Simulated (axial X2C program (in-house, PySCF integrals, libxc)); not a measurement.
## Relativistic diatomic calculation for FeCl

FeCl, single determinant with M_S = 5/2 and |Λ| = 0 (not the lowest found). Computed at this level: PBE0, spin-free X2C-1e, Fe dyall-cv3z, Cl dyall-av3z (cores contracted) (axial X2C program (in-house, PySCF integrals, libxc)).

## Input file
```
{"zs": [26, 17], "q": 0, "bas": ["dyall-cv3z", "dyall-av3z"], "levels": ["PBE0", "HF", "PBE50"], "cc": true, "r0": 2.15, "thr": -2.0, "nmax": 90, "npts": 10, "nst": 2, "ntry": 6}
```

The line is the task of a batch: nuclear charges, charge, bases, the levels to run, a first guess of the distance and further settings. This report covers PBE0 without spin-orbit coupling. The log is that of the reference distance 2.149 Å.

The run was one of a batch that the task file lists, launched with:
```bash
python <driver script> task.json out
```

## Output
```
spin-free X2C-1e  PBE0
basis functions 170  fitting functions 906  grid points 5080
iter        total energy     max residual
   1      -1733.978413270     5.62e-02
   2      -1733.979105265     3.45e-04
   3      -1733.979105468     1.25e-04
   4      -1733.979105530     9.84e-05
   5      -1733.979105583     1.04e-05
   6      -1733.979105585     2.31e-06
converged
one-electron -2610.38081507  Coulomb 851.83805620  exact exchange -20.65844239  xc functional -63.61751680  nuclear repulsion 108.83961248
```

## The points of the curve

| R (Å) | E (hartree) | dipole (D; origin at the first atom, positive when the second is positive) | highest filled (eV) | lowest empty (eV) |
| --- | --- | --- | --- | --- |
| 1.870 | −1733.945738 | −0.57 | −5.45 | −3.39 |
| 1.956 | −1733.964018 | −1.10 | −5.63 | −3.41 |
| 2.020 | −1733.972267 | −1.50 | −5.76 | −3.43 |
| 2.084 | −1733.977019 | −1.90 | −5.89 | −3.47 |
| 2.149 | −1733.979106 | −2.31 | −6.01 | −3.52 |
| 2.224 | −1733.979007 | −2.79 | −6.15 | −3.58 |
| 2.299 | −1733.976916 | −3.27 | −6.28 | −3.66 |
| 2.396 | −1733.972215 | −3.88 | −6.44 | −3.76 |
| 2.514 | −1733.964562 | −4.60 | −6.61 | −3.90 |

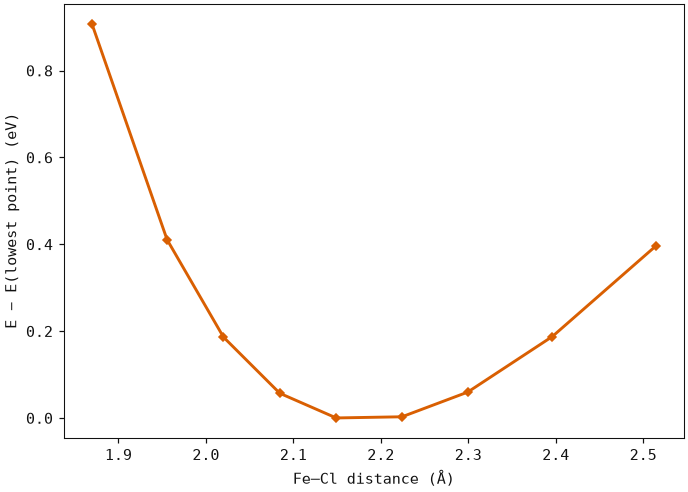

Energy at 9 bond lengths, for one set of occupations held fixed; the line joins the points. A polynomial of degree 6 through 9 points gives rₑ = 2.182 Å, ωₑ = 380.3 cm⁻¹, ωₑxₑ = 1.5 cm⁻¹ and Bₑ = 0.1645 cm⁻¹. The minimum lies 3.33 eV below Fe + Cl, each computed as one determinant at the same level.

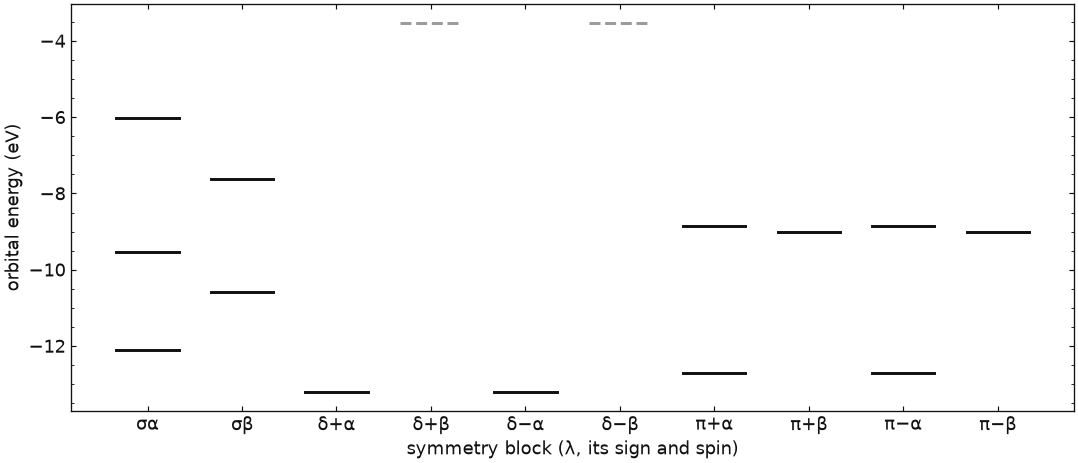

Orbital energies near the frontier at 2.15 Å, filled (solid) and empty (dashed); a label such as π−α means λ = −1 and α spin. The highest filled orbital (σα; 49 % Fe s, 28 % Fe p) lies at −6.01 eV, the lowest empty one (δ−β; 99 % Fe d) at −3.52 eV.

## Summary

- outcome: converged
- bond length rₑ: 2.182 Å
- ωₑ: 380.3 cm⁻¹
- energy at the minimum: −1733.97935 hartree
- depth below the fragments: 3.33 eV
- largest ⟨S²⟩ along the curve: 8.76
- hardware: 1 thread of Arm Neoverse V1, 24 GiB of memory available, shared host
- wall time: 3.2 s

## Notes

Caveats: 9 of the 10 points asked for were kept.
